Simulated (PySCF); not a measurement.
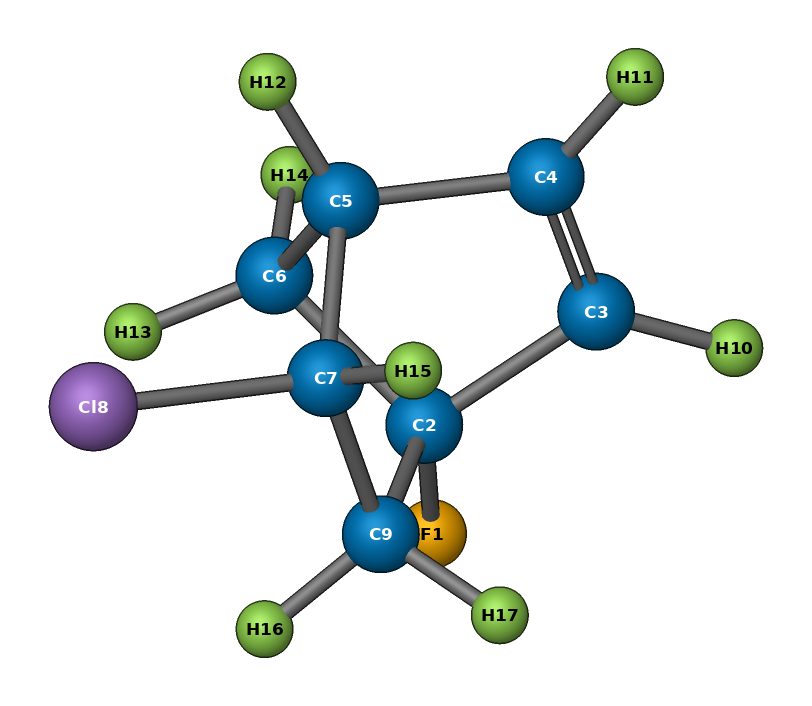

The questions are on Mulliken charges. Computed geometry: PBE0-D3(BJ)/def2-SVP optimisation. No frequency run is at hand to confirm it as a minimum. Properties computed with PBE0/pcSseg-1 in benzene (IEF-PCM) (PySCF 2.14.0).

Give the Mulliken charges atom by atom.

```csv
atom,value (e)
F1,−0.31
C2,0.09
C3,−0.09
C4,−0.03
C5,−0.28
C6,−0.06
C7,−0.20
Cl8,−0.13
C9,−0.07
H10,0.11
H11,0.10
H12,0.13
H13,0.14
H14,0.14
H15,0.17
H16,0.15
H17,0.14
```

Mulliken values depend strongly on the basis set and can even reverse the polarity of a bond.

The PBE0/pcSseg-1 NMR shielding run behind this (17 atoms in its input) needed 64 s (wall time) on one thread (processor not recorded).
